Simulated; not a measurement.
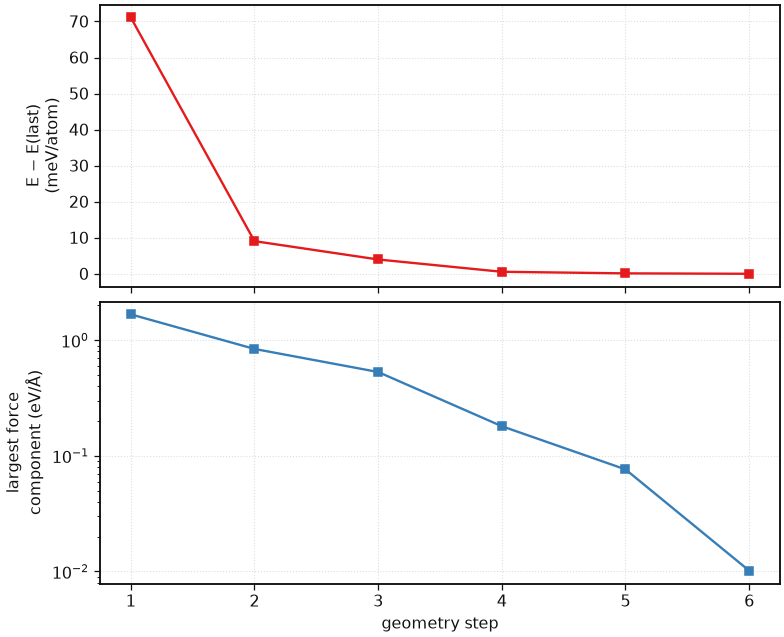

History of a geometry optimisation. Only the atoms move.

System: AcC (slab, 6 atoms in the cell).
Method: DFT PBE, scalar-relativistic, plane waves, PAW; cutoff 600 eV, 9×9×1 k-mesh, Gaussian smearing of 0.1 eV.

**How did it end, and what did it gain?**

The optimisation met its thresholds at geometry 6, counting the start as the first. The energy fell by about 71 meV/atom from the first step to the last. The largest force component goes from about 1.7 eV/Å at the start to 0.01 eV/Å at the end.

Run time: the PBE relaxation behind this (6 atoms in its input) took 3.4 min of wall time on 2 threads of Arm Neoverse V1, with a peak memory of 1.4 GiB. The host was shared, and the program was a development build.
